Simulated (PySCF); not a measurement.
**[OsOCl4]2+: from a template to the relaxed complex**

Task: relax [OsOCl4]2+, compute its harmonic modes and analyse its electrons. The structure is generated, not taken from experiment.

Program: PySCF 2.14.0. Level of theory: B3LYP, Os def2-SVP with ECP60, O def2-SVP, Cl def2-SVP; scalar-relativistic core potentials, no spin–orbit coupling. These are calculated values, not measurements.

2 further runs of the same task are left out: 2 for a known fault of the program.

**1. The starting structure**

6 atoms, charge 2, spin multiplicity 1.

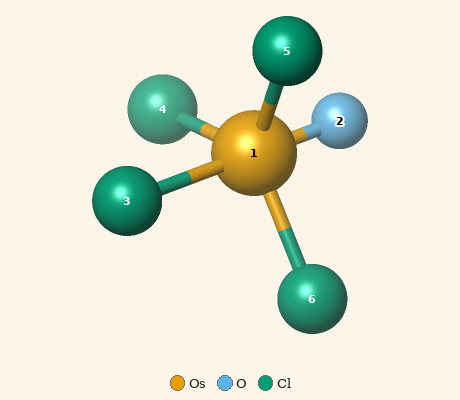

Start geometry, drawn with osmium amber, oxygen blue, chlorine teal; atoms are numbered from 1 in the order of the file.

As a file:

```xyz
6
charge 2, multiplicity 1
Os    0.0000    0.0000    0.0000
O     0.0000    0.0000    1.4652
Cl    0.0000    0.0000   -2.1762
Cl    2.1762    0.0000    0.0000
Cl   -1.0881    1.8846    0.0000
Cl   -1.0881   -1.8846    0.0000
```

Formal oxidation states: Os +8.

**2. SCF at the start, singlet**

The input, run.py (the lines that set the calculation):

```python
mol = gto.M(atom='''
Os     0.00000     0.00000     0.00000
O      0.00000     0.00000     1.46520
Cl     0.00000     0.00000    -2.17620
Cl     2.17620     0.00000     0.00000
Cl    -1.08810     1.88460     0.00000
Cl    -1.08810    -1.88460     0.00000''',
    basis={'Os': 'def2-SVP', 'O': 'def2-SVP', 'Cl': 'def2-SVP'},
    ecp={'Os': 'def2-SVP'},
    charge=2, spin=0)
mf = dft.RKS(mol, xc='B3LYP')
mf.grids.atom_grid = (50, 194)
mf = mf.density_fit()  # fitting sets: Os def2-universal-JKFIT, O def2-universal-JKFIT, Cl def2-universal-JKFIT
mf.conv_tol = 1e-08; mf.max_cycle = 55
mf.kernel(dm0)  # dm0: free metal ions and neutral atoms
```

Launch:

```bash
$ OMP_NUM_THREADS=2 python run.py
```

The log of the run:

```text
init E= -2006.74773488407
  HOMO = -0.778159864271677  LUMO = -0.726438517120943  gap/eV = 1.40741
cycle= 1 E= -2004.7111379928  delta_E= 2.04  |g|= 1.42  |ddm|= 4.38
cycle= 2 E= -1999.46074665791  delta_E= 5.25  |g|= 4.01  |ddm|= 4.55
  HOMO = -0.701578193714691  LUMO = -0.571878482768072  gap/eV = 3.52931
cycle= 3 E= -2004.87172555155  delta_E= -5.41  |g|=  1.2  |ddm|= 3.89
  HOMO = -0.729735614486465  LUMO = -0.659382577209133  gap/eV = 1.91440
cycle= 4 E= -2004.81246235415  delta_E= 0.0593  |g|= 1.28  |ddm|= 1.82
  HOMO = -0.750560322027333  LUMO = -0.639214945184338  gap/eV = 3.02986
cycle= 5 E= -2005.1261781748  delta_E= -0.314  |g|= 0.369  |ddm|= 1.24
  HOMO = -0.730046858946779  LUMO = -0.633222696081177  gap/eV = 2.63472
cycle= 6 E= -2005.14844551589  delta_E= -0.0223  |g|= 0.259  |ddm|= 0.855
  HOMO = -0.735142517025267  LUMO = -0.627383134893228  gap/eV = 2.93228
cycle= 7 E= -2005.17009096487  delta_E= -0.0216  |g|= 0.0281  |ddm|= 0.349
  HOMO = -0.735653725658446  LUMO = -0.626665066572506  gap/eV = 2.96573
cycle= 8 E= -2005.17022097749  delta_E= -0.00013  |g|= 0.00839  |ddm|= 0.0249
  HOMO = -0.735989366971294  LUMO = -0.626629832775613  gap/eV = 2.97582
cycle= 9 E= -2005.17023494108  delta_E= -1.4e-05  |g|= 0.00525  |ddm|= 0.0137
  HOMO = -0.736113862983985  LUMO = -0.626588136859318  gap/eV = 2.98035
cycle= 10 E= -2005.17024204582  delta_E= -7.1e-06  |g|= 0.0026  |ddm|= 0.00789
  HOMO = -0.736109262400497  LUMO = -0.626542292227536  gap/eV = 2.98147
cycle= 11 E= -2005.1702433547  delta_E= -1.31e-06  |g|= 0.00113  |ddm|= 0.00196
  HOMO = -0.736097742721962  LUMO = -0.626551264710069  gap/eV = 2.98091
cycle= 12 E= -2005.17024362958  delta_E= -2.75e-07  |g|= 0.00021  |ddm|= 0.00109
  HOMO = -0.736097088340616  LUMO = -0.62654402584362  gap/eV = 2.98109
cycle= 13 E= -2005.17024363973  delta_E= -1.01e-08  |g|= 4.9e-05  |ddm|= 0.000206
  HOMO = -0.736096506089857  LUMO = -0.626542842436448  gap/eV = 2.98111
cycle= 14 E= -2005.17024364032  delta_E= -5.94e-10  |g|= 1.02e-05  |ddm|= 5.28e-05
  HOMO = -0.736097158247564  LUMO = -0.626543974358072  gap/eV = 2.98109
Extra cycle  E= -2005.17024364016  delta_E= 1.6e-10  |g|= 3.16e-05  |ddm|= 2.93e-05
converged SCF energy = -2005.17024364016
```

Wall time 3.8 s (2 threads of Arm Neoverse V1, shared host); peak memory 0.47 GiB.

It gives: E = -2005.170244 Eh, HOMO -20.03 eV, LUMO -17.05 eV, Mulliken charge on Os1 +0.80 e. 

**3. Relaxation, singlet**

Steps are kept in the start's point group, C3v.

The input, run.py (the lines that set the calculation):

```python
mol = gto.M(atom='''
Os     0.00000     0.00000     0.15140
O      0.00000     0.00000     1.61660
Cl     0.00000     0.00000    -2.02480
Cl     2.17617     0.00002     0.15140
Cl    -1.08811     1.88461     0.15140
Cl    -1.08807    -1.88463     0.15140''',
    basis={'Os': 'def2-SVP', 'O': 'def2-SVP', 'Cl': 'def2-SVP'},
    ecp={'Os': 'def2-SVP'},
    charge=2, spin=0)
mf = dft.RKS(mol, xc='B3LYP')
mf.grids.atom_grid = (50, 194)
mf = mf.density_fit()  # fitting sets: Os def2-universal-JKFIT, O def2-universal-JKFIT, Cl def2-universal-JKFIT
mf.conv_tol = 1e-08; mf.max_cycle = 55
mf.kernel(dm0)  # dm0: an SCF of this state at this start
# quasi-Newton relaxation in Cartesian coordinates to a largest gradient under 0.00045 Eh/bohr, steps kept in the point group
```

Launch:

```bash
$ OMP_NUM_THREADS=2 python run.py
```

No log is kept here; the results follow.

Wall time 31 s (2 threads of Arm Neoverse V1, shared host).

The steps of the relaxation:

| step | energy from step 1 (eV) | largest force component (eV/Å) |
| --- | --- | --- |
| 1 | 0.0000 | 23.8987 |
| 2 | -2.2002 | 5.1932 |
| 3 | -2.4284 | 2.2988 |
| 4 | -2.4749 | 0.2802 |
| 5 | -2.4758 | 0.0500 |
| 6 | -2.4759 | 0.0103 |

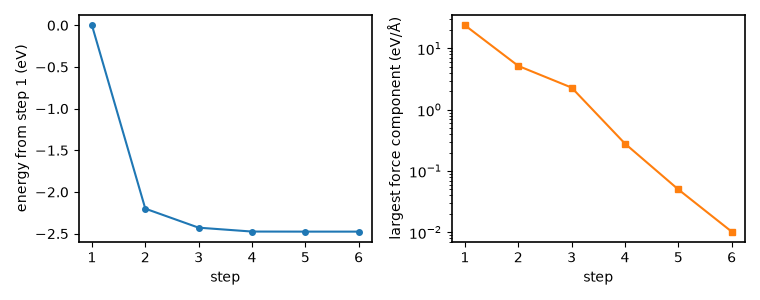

Energy and force, step by step.

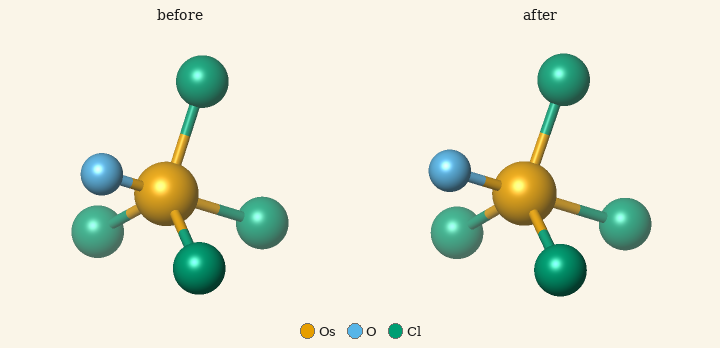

Before and after, at one scale.

Distances of close pairs at the start and the end, largest changes first:

| bond | before (Å) | after (Å) | change (Å) |
| --- | --- | --- | --- |
| Os1–O2 | 1.465 | 1.694 | +0.229 |
| Os1–Cl3 | 2.176 | 2.286 | +0.110 |
| Os1–Cl6 | 2.176 | 2.219 | +0.043 |
| Os1–Cl5 | 2.176 | 2.219 | +0.043 |
| Os1–Cl4 | 2.176 | 2.219 | +0.043 |

It ends in C3v at E = -2005.261230 Eh.

| atom | x (Å) | y (Å) | z (Å) |
| --- | --- | --- | --- |
| Os1 | 0.0000 | 0.0000 | 0.1615 |
| O2 | 0.0000 | 0.0000 | 1.8555 |
| Cl3 | 0.0000 | 0.0000 | -2.1247 |
| Cl4 | 2.2181 | 0.0000 | 0.1017 |
| Cl5 | -1.1091 | 1.9209 | 0.1017 |
| Cl6 | -1.1090 | -1.9209 | 0.1017 |

**4. The relaxed geometry turned into its symmetry frame**

The input, run.py (the lines that set the calculation):

```python
mol = gto.M(atom='''
Os     0.00000     0.00000     0.16995
O      0.00000     0.00000     1.86402
Cl     0.00000     0.00000    -2.11623
Cl     2.21809     0.00002     0.11023
Cl    -1.10907     1.92091     0.11023
Cl    -1.10903    -1.92094     0.11023''',
    basis={'Os': 'def2-SVP', 'O': 'def2-SVP', 'Cl': 'def2-SVP'},
    ecp={'Os': 'def2-SVP'},
    charge=2, spin=0)
mf = dft.RKS(mol, xc='B3LYP')
mf.grids.atom_grid = (50, 194)
mf = mf.density_fit()  # fitting sets: Os def2-universal-JKFIT, O def2-universal-JKFIT, Cl def2-universal-JKFIT
mf.conv_tol = 1e-08; mf.max_cycle = 55
mf.kernel(dm0)  # dm0: free metal ions and neutral atoms
```

Launch:

```bash
$ OMP_NUM_THREADS=2 python run.py
```

The log of the run:

```text
init E= -2006.51709891285
  HOMO = -0.765219432108686  LUMO = -0.743739896586125  gap/eV = 0.58449
cycle= 1 E= -2004.5521101033  delta_E= 1.96  |g|= 1.67  |ddm|= 4.17
cycle= 2 E= -1997.30642566628  delta_E= 7.25  |g|= 4.12  |ddm|= 5.06
  HOMO = -0.70205521669472  LUMO = -0.564268482734857  gap/eV = 3.74937
cycle= 3 E= -2004.37216549492  delta_E= -7.07  |g|=    2  |ddm|= 4.35
  HOMO = -0.722513042838785  LUMO = -0.667725533463702  gap/eV = 1.49084
cycle= 4 E= -2004.8876091246  delta_E= -0.515  |g|= 1.35  |ddm|= 2.24
  HOMO = -0.744798026985309  LUMO = -0.657087268059331  gap/eV = 2.38673
cycle= 5 E= -2005.2305571722  delta_E= -0.343  |g|= 0.299  |ddm|= 1.13
  HOMO = -0.720563385463096  LUMO = -0.639122777404112  gap/eV = 2.21611
cycle= 6 E= -2005.20317902393  delta_E= 0.0274  |g|= 0.427  |ddm|= 0.929
  HOMO = -0.731118007268696  LUMO = -0.640732057562132  gap/eV = 2.45953
cycle= 7 E= -2005.26075494893  delta_E= -0.0576  |g|= 0.0459  |ddm|= 0.523
  HOMO = -0.730174541556551  LUMO = -0.64050978132524  gap/eV = 2.43990
cycle= 8 E= -2005.2605861782  delta_E= 0.000169  |g|= 0.0436  |ddm|= 0.082
  HOMO = -0.731564187661218  LUMO = -0.640616876929125  gap/eV = 2.47480
cycle= 9 E= -2005.26116575653  delta_E= -0.00058  |g|= 0.014  |ddm|= 0.0626
  HOMO = -0.73224974217665  LUMO = -0.640489044578375  gap/eV = 2.49694
cycle= 10 E= -2005.26122811836  delta_E= -6.24e-05  |g|= 0.00263  |ddm|= 0.0167
  HOMO = -0.732290051058601  LUMO = -0.640479651341842  gap/eV = 2.49829
cycle= 11 E= -2005.2612284649  delta_E= -3.47e-07  |g|= 0.00261  |ddm|= 0.00305
  HOMO = -0.732277254731108  LUMO = -0.640504826975593  gap/eV = 2.49725
cycle= 12 E= -2005.26122926008  delta_E= -7.95e-07  |g|= 0.00181  |ddm|= 0.000845
  HOMO = -0.732263456971546  LUMO = -0.640505603032903  gap/eV = 2.49686
cycle= 13 E= -2005.26122990221  delta_E= -6.42e-07  |g|= 0.000271  |ddm|= 0.00129
  HOMO = -0.732263415673506  LUMO = -0.640493967547134  gap/eV = 2.49717
cycle= 14 E= -2005.26122992015  delta_E= -1.79e-08  |g|= 5.03e-05  |ddm|= 0.000261
  HOMO = -0.732263725355323  LUMO = -0.640493674183799  gap/eV = 2.49719
cycle= 15 E= -2005.26122992046  delta_E= -3.1e-10  |g|= 3.38e-05  |ddm|= 7.98e-05
  HOMO = -0.73226059459177  LUMO = -0.640495253742593  gap/eV = 2.49706
Extra cycle  E= -2005.26122991471  delta_E= 5.75e-09  |g|= 0.000142  |ddm|= 0.000199
converged SCF energy = -2005.26122991471
```

Run time: 3.2 s. Hardware: 2 threads of Arm Neoverse V1, shared host.

Read off: E = -2005.261230 Eh, HOMO -19.93 eV, LUMO -17.43 eV, Mulliken charge on Os1 +0.81 e. 

**5. Harmonic vibrations**

Changes to run.py (the lines that set the calculation) since step 4:

```diff
@@ -13,3 +13,4 @@
 mf = mf.density_fit()  # fitting sets: Os def2-universal-JKFIT, O def2-universal-JKFIT, Cl def2-universal-JKFIT
-mf.conv_tol = 1e-08; mf.max_cycle = 55
-mf.kernel(dm0)  # dm0: free metal ions and neutral atoms
+mf.conv_tol = 1e-10; mf.max_cycle = 55
+mf.kernel(dm0)  # dm0: the density of the relaxed state
+# Hessian and dipole derivatives by central differences of gradients, 0.02 bohr
```

Launch:

```bash
$ OMP_NUM_THREADS=2 python run.py
```

The driver keeps no SCF log for this step, only its results.

Run time: 74 s. Hardware: 2 threads of Arm Neoverse V1, shared host.

Point group C3v; negative numbers are unstable modes, and those under 60 cm⁻¹ are near the numerical noise:

| cm⁻¹ | km/mol | symmetry |
| --- | --- | --- |
| -74 | 13.0 | e |
| -74 | 13.0 | e |
| 126 | 0.4 | e |
| 126 | 0.4 | e |
| 204 | 0.1 | a1 |
| 259 | 4.8 | e |
| 259 | 4.8 | e |
| 350 | 7.6 | a1 |
| 403 | 1.5 | a1 |
| 417 | 6.9 | e |
| 417 | 6.9 | e |
| 965 | 35.1 | a1 |

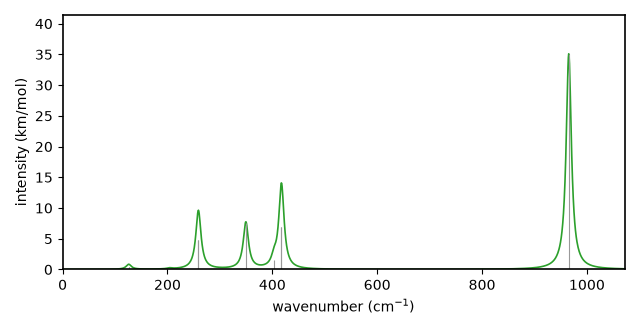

The infrared spectrum from the harmonic lines. Lines are broadened to a width of 12 cm⁻¹ (Lorentzian).

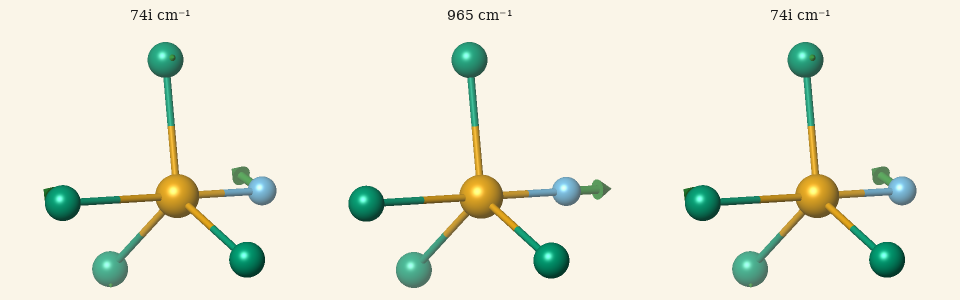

Displacements of 3 modes, as arrows.

(Part 1 of 2 ends here.)
